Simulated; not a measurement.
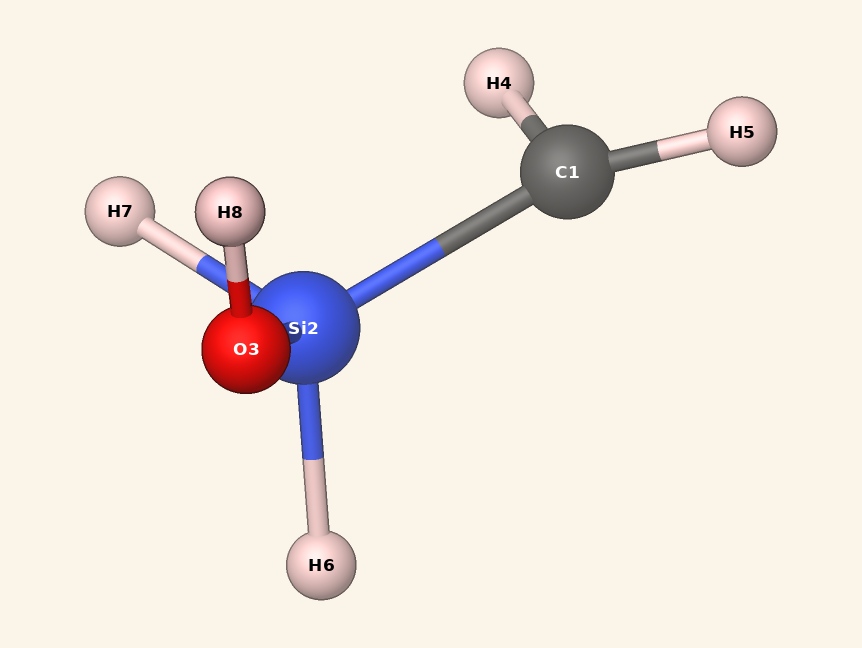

Simulated data, not a measurement (program: the program).

Si2 lies behind O3. The molecule seen a little off the O3–Si2 bond, O3 in front. Atoms fade into the background with distance from the viewer. State: neutral, doublet. Geometry: moved along internal coordinates away from the minimum.

Q: What is the torsion angle H8–O3–Si2–C1? The sign is positive where the front bond must turn clockwise to cover the back bond.

A: 58°, synclinal (gauche).

The PBE-D4/def2-TZVPP run behind this (8 atoms in its input) took 5.5 s of wall time on 4 threads (processor not recorded). The program was a development build.
